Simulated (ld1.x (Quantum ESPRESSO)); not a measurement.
**Pr: generating and testing an RRKJ potential**

Aim: build the potential from the settings below, then test how well it stands in for the atom: other configurations, scattering, ghost states and the plane-wave cutoff that it needs.

Program: ld1.x (Quantum ESPRESSO) 7.5. Reference atom: PBE, scalar-relativistic, spherical and spin-unpolarised. All values are calculated.

### Step 1. Settings

The settings as typed:

* element: praseodymium (Pr, Z = 59)
* type: norm-conserving RRKJ (Kleinman–Bylander form)
* frozen core: [Xe]
* valence charge: 5
* reference configuration: 4f3 5d0 6s2 6p0
* partial waves: 6p (bound, empty): rc 4.20 bohr; 5d (bound, empty): rc 3.00 bohr; 4f (bound): rc 0.90 bohr; 6s (bound): rc 2.85 bohr
* local potential: the s channel
* core correction: Bessel-smoothed model core, default radius (core density twice the valence density)

The nodes and maxima of the atom's own shells, from an earlier all-electron run, set the scale for the radii.

All-electron outer shells of the reference configuration (PBE, scalar-relativistic, ld1.x):

```tsv
shell	level (eV)	outermost node (bohr)	outermost maximum (bohr)
5s	-39.03	0.74	1.35
5p	-21.47	0.79	1.53
6s	-3.46	1.81	3.85
5d	-2.02	0.91	2.28
4f	-1.25	–	0.69
6p	-1.24	2.18	5.13
```

### Step 2. Generating the potential

Pr.in

```
 &input
   title='Pr', zed=59., rel=1, dft='PBE', iswitch=3,
   config='[Xe] 4f3 5d0 6s2 6p0',
   nld=4, rlderiv=4.55, eminld=-2.0, emaxld=5.0, deld=0.02
 /
 &inputp
   pseudotype=2, tm=.false., rho0=0.005, lloc=0,
   nlcc=.true., new_core_ps=.true.,
   file_pseudopw='Pr.UPF', file_wfcaegen='ae.wfc', file_wfcncgen='nc.wfc', file_beta='beta', file_chi='chi'
 /
4
6P  2  1   0.00   0.00  4.20  4.20  0.0
5D  3  2   0.00   0.00  3.00  3.00  0.0
4F  4  3   3.00   0.00  0.90  0.90  0.0
6S  1  0   2.00   0.00  2.85  2.85  0.0
 &test
   configts(1)='4f3 5d0 6s2 6p0'
 /
```

The run is started by

```sh
$ ld1.x < Pr.in > Pr.out
```

What the program wrote to Pr.out (without the banner and most projector matrices):

```text
     Program LD1 v.7.5
     --------------------------- All-electron run ----------------------------

     Pr
     scalar relativistic calculation

     atomic number is 59.00
     dft =PBE   lsd =0 sic =0 latt =0  beta=0.20 tr2=1.0E-14
     Exchange-correlation= PBE
                           (   1   4   3   4   0   0   0)
     mesh =1255 r(mesh) =  99.23220 a.u. xmin = -7.00 dx = 0.01250
     1 Ry =  13.60569312 eV, c = 137.03599908

     n l     nl                  e(Ry)          e(Ha)          e(eV)
     1 0     1S 1( 2.00)     -3073.5350     -1536.7675    -41817.5742
     2 0     2S 1( 2.00)      -494.4535      -247.2267     -6727.3822
     2 1     2P 1( 6.00)      -442.4011      -221.2006     -6019.1736
     3 0     3S 1( 2.00)      -106.6744       -53.3372     -1451.3792
     3 1     3P 1( 6.00)       -90.1906       -45.0953     -1227.1060
     4 0     4S 1( 2.00)       -21.2035       -10.6018      -288.4886
     4 1     4P 1( 6.00)       -15.8194        -7.9097      -215.2338
     3 2     3D 1(10.00)       -67.0594       -33.5297      -912.3895
     5 0     5S 1( 2.00)        -2.8684        -1.4342       -39.0260
     5 1     5P 1( 6.00)        -1.5782        -0.7891       -21.4720
     4 2     4D 1(10.00)        -8.1219        -4.0610      -110.5042
     4 3     4F 1( 3.00)        -0.0919        -0.0459        -1.2501
     5 2     5D 1( 0.00)        -0.1487        -0.0743        -2.0230
     6 0     6S 1( 2.00)        -0.2544        -0.1272        -3.4616
     6 1     6P 1( 0.00)        -0.0915        -0.0457        -1.2446

     final scf error:  9.3E-15 reached in  35 iterations

     Etot =  -18474.668431 Ry,   -9237.334216 Ha, -251360.669225 eV

     Ekin =   19622.613744 Ry,    9811.306872 Ha,  266979.260866 eV
     Encl =  -44822.601616 Ry,  -22411.300808 Ha, -609842.562557 eV
     Eh   =    7156.830563 Ry,    3578.415282 Ha,   97373.640376 eV
     Exc  =    -431.511122 Ry,    -215.755561 Ha,   -5871.007909 eV

     normalization and overlap integrals

     s(1S/1S) =  1.000000  <r> =   0.0241  <r2> =    0.0008  r(max) =   0.0153
     s(2S/2S) =  1.000000  <r> =   0.1031  <r2> =    0.0125  r(max) =   0.0872
     s(2P/2P) =  1.000000  <r> =   0.0905  <r2> =    0.0100  r(max) =   0.0705
     s(3S/3S) =  1.000000  <r> =   0.2723  <r2> =    0.0847  r(max) =   0.2491
     s(3P/3P) =  1.000000  <r> =   0.2704  <r2> =    0.0848  r(max) =   0.2429
     s(4S/4S) =  1.000000  <r> =   0.6225  <r2> =    0.4371  r(max) =   0.5755
     s(4P/4P) =  1.000000  <r> =   0.6594  <r2> =    0.4944  r(max) =   0.6050
     s(3D/3D) =  1.000000  <r> =   0.2475  <r2> =    0.0722  r(max) =   0.2014
     s(5S/5S) =  1.000000  <r> =   1.5077  <r2> =    2.5567  r(max) =   1.3464
     s(5P/5P) =  1.000000  <r> =   1.7670  <r2> =    3.5489  r(max) =   1.5257
     s(4D/4D) =  1.000000  <r> =   0.7272  <r2> =    0.6138  r(max) =   0.6360
     s(4F/4F) =  1.000001  <r> =   1.2101  <r2> =    2.1622  r(max) =   0.6942
     s(5D/5D) =  1.000000  <r> =   3.3279  <r2> =   13.7383  r(max) =   2.2761
     s(6S/6S) =  1.000000  <r> =   4.4989  <r2> =   22.9516  r(max) =   3.8476
     s(6P/6P) =  1.000000  <r> =   6.1811  <r2> =   43.8095  r(max) =   5.1293

     ------------------------ End of All-electron run ------------------------

     --------------------- Generating NC pseudopotential ---------------------

      Generating local pot.: lloc=0, matching radius rcloc =   2.8500

      Computing core charge for nlcc:

       r > 2.78 : true rho core
      Core charge pseudized with two Bessel functions
      Integrated core pseudo-charge :   8.26

      Wfc   6P  rcut= 4.252  Estimated cut-off energy=        9.42 Ry
      This function has    0 nodes for 0 < r <    4.252

      Wfc   5D  rcut= 2.997  Estimated cut-off energy=       25.83 Ry
      This function has    0 nodes for 0 < r <    2.997

      Wfc   4F  rcut= 0.903  Estimated cut-off energy=      359.65 Ry
      This function has    0 nodes for 0 < r <    0.903

     ------------------- End of pseudopotential generation -------------------

     [... the all-electron block is printed once more ...]


     Computing logarithmic derivative in   4.55503
     Message from routine compute phi:
     negative determinant

      ld=  -0.161341 f2ae  0.074323 faenor  0.573368
     Computing logarithmic derivative in   4.55503
     Computing the partial wave expansion
       no projector for channel:   0
     R is outside the sphere for l=    1 j= 0.00
     R is outside the sphere for l=    2 j= 0.00
     R is outside the sphere for l=    3 j= 0.00

     ---------------------- Testing the pseudopotential ----------------------

     Pr
     scalar relativistic calculation

     atomic number is 59.00   valence charge is  5.00
     dft =PBE   lsd =0 sic =0 latt =0  beta=0.20 tr2=1.0E-14
     mesh =1255 r(mesh) =  99.23220 xmin = -7.00 dx = 0.01250

     n l     nl             e AE (Ry)        e PS (Ry)    De AE-PS (Ry)
     4 3     4F   1( 3.00)       -0.09188       -0.09188        0.00000
     3 2     5D   1( 0.00)       -0.14869       -0.14869       -0.00000
     1 0     6S   1( 2.00)       -0.25442       -0.25442       -0.00000
     2 1     6P   1( 0.00)       -0.09148       -0.09148       -0.00000

     eps = 1.4E-15  iter =  7

     Etot =  -18474.668431 Ry,   -9237.334216 Ha, -251360.669225 eV
     Etotps =   -18.732702 Ry,      -9.366351 Ha,    -254.871393 eV

     Ekin =      66.824854 Ry,      33.412427 Ha,     909.198450 eV
     Encl =     -20.415353 Ry,     -10.207677 Ha,    -277.765031 eV
     Ehrt =      11.023279 Ry,       5.511640 Ha,     149.979353 eV
     Ecxc =     -12.595491 Ry,      -6.297745 Ha,    -171.370385 eV
     (Ecc =      -7.415444 Ry,      -3.707722 Ha,    -100.892260 eV)
     Epseu=     -63.569990 Ry,     -31.784995 Ha,    -864.913779 eV

     ---------------------- End of pseudopotential test ----------------------
```

Run time: 6.2 s. Hardware: 1 thread of AMD EPYC 7R43, shared host. This counts the later configuration tests of the new file too.

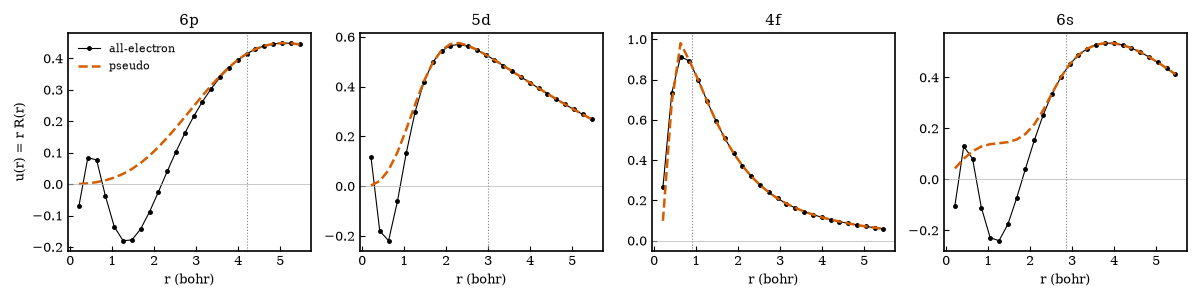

All-electron and pseudo partial waves (6p, 5d, 4f, 6s), with the matching radii dotted. The curves join 26 sampled radii, too few to resolve the innermost nodes.

(Part 1 of 2 ends here.)
